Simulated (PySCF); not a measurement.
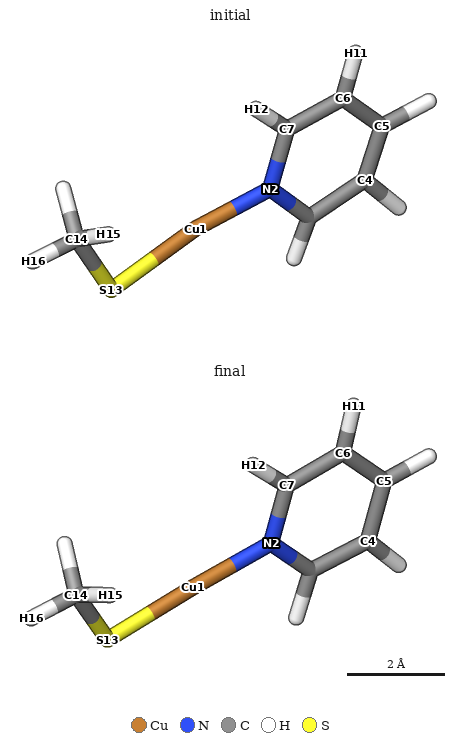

The structure of C6H8CuNS before (top) and after (bottom) a relaxation, at one scale.

Style: stick. Shown at a tilt.

The start comes from GFN2-xTB. Its atoms were then displaced at random by about 0.03 Å.

Theory: PBE0-D3(BJ)/def2-SVP geometry optimisation, gas phase in PySCF 2.14.0, density-fitted response routines. 

### Summarise the run.

The atom that moves furthest after the best rigid fit is the S atom (0.20 Å). By element the largest moves are S 0.20 Å, H 0.12 Å, C 0.12 Å, Cu 0.09 Å, N 0.04 Å. Near-neighbour distances that change, for instance: Cu–S 2.258 → 2.135 Å, Cu–N 1.807 → 1.921 Å, C–H 0.984 → 1.093 Å, C–C 1.285 → 1.393 Å. Bond angles that change, for instance: N–C–C 116.2° → 122.5°, C–C–H 113.9° → 119.7°, C–C–C 124.3° → 118.9°. After 10 geometry steps the energy has fallen by 1.198 eV.

Run time: the PBE0-D3(BJ)/def2-SVP geometry optimisation behind this (17 atoms in its input) needed 3.1 min on 2 threads of Intel Xeon Platinum 8259CL, with a peak memory of 0.93 GiB. The host was shared with other jobs.
